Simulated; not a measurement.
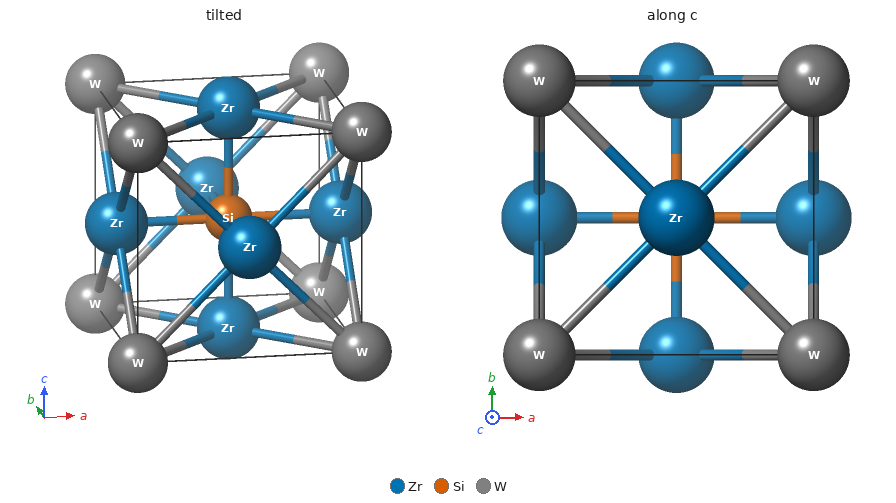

An orthographic ball-and-stick view of the structure, slightly off an axis and along the c axis. The wireframe shows the conventional unit cell. Cell: a = 4.86 Å, b = 4.86 Å, c = 4.86 Å, α = 90.00°, β = 90.00°, γ = 90.00°.

The initial geometry was a structure type filled with these elements by a generator (whether the compound takes this form wasn't checked). Earlier steps of the study may have refined or changed the cell and positions. It was run through an electronic-structure code as a DFT input.

Question: Caption:

Answer: The formula is Zr$_{3}$SiW. Its lattice is primitive cubic, its space group Pm-3m (No. 221). This arrangement goes by the name cubic antiperovskite. In the cell are 3 Zr, 1 Si, 1 W, which makes 1 formula unit. The neighbours of Zr are four W and two Si in a distorted octahedral arrangement (about 3.4 Å to W, 2.4 Å to Si). Each Si atom is coordinated by six Zr in an octahedral arrangement at about 2.4 Å. The neighbours of W are twelve Zr in a cuboctahedral arrangement at about 3.4 Å. Not all metal-metal contacts are counted. The bonds build a three-dimensional framework.

Setup: DFT PBE, scalar-relativistic, plane waves, PAW; plane waves up to 420 eV, an 8×8×8 k-point mesh, Gaussian smearing of 0.1 eV, no spin polarisation.

Question: What does the calculation say: metal or gapped?

Answer: A metal: bands cross the Fermi level.

Question: How charged are the atoms, by the Bader scheme?

Answer: Zr +1.13 e; Si -1.98 e; W -1.40 e.

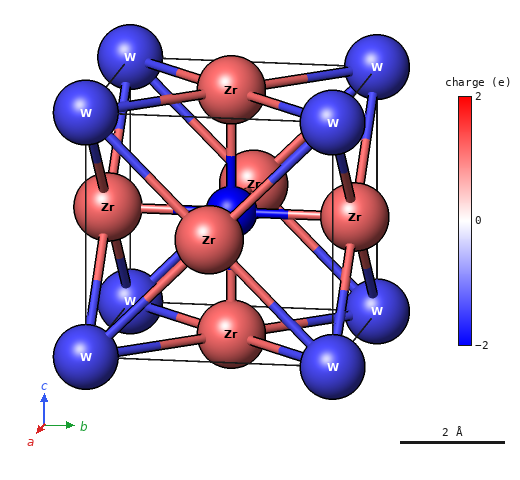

The atoms coloured by those charges. The run's cell of 5 atoms is drawn.

Question: Are forces and stress small enough to call this relaxed?

Answer: Yes. All forces vanish to within 0.01 eV/Å. The pressure is 0.0 GPa, close to zero.

Cost: the PBE single point behind this (5 atoms in its input) needed 45 s (wall time) on one thread of Intel Xeon 6975P-C (Granite Rapids), with a peak memory of 0.53 GiB. Command: `dft run input.yaml --threads 1 --pin off --max-ram 2560MiB --backend cpu --events-out ev --progress --plain --runs-dir out`. The host was shared with other jobs. The program was a development build.
